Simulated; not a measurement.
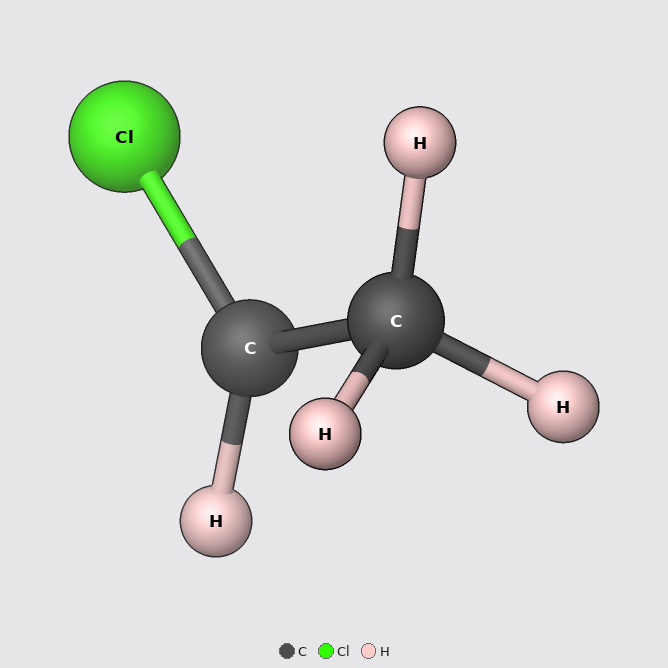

Ball-and-stick drawing of a structure. Every bond is drawn as one stick, whatever its order.

The species has charge +1 and is a spin singlet. The geometry was computed by an optimisation with PBE0-D4/def2-TZVP. No frequency run is at hand to confirm it as a minimum.

**What is the molecular formula?**

C2H4Cl(+), 7 atoms: 2 carbon, 4 hydrogen and 1 chlorine.

**How many sets of symmetry-equivalent atoms are there?**

6: 1 C, 1 C, 1 Cl, 2 H, 1 H, 1 H.

**How many bonds of each kind are drawn?**

4 C–H, 1 C–C, 1 C–Cl. Sticks follow a distance rule.

**Which point group does it belong to?**

Cs.

The PBE0-D4/def2-TZVP run behind this (7 atoms in its input) took 9.5 s (wall time) on 2 threads of Arm Neoverse V2. The host was shared with other jobs. The program was a development build.
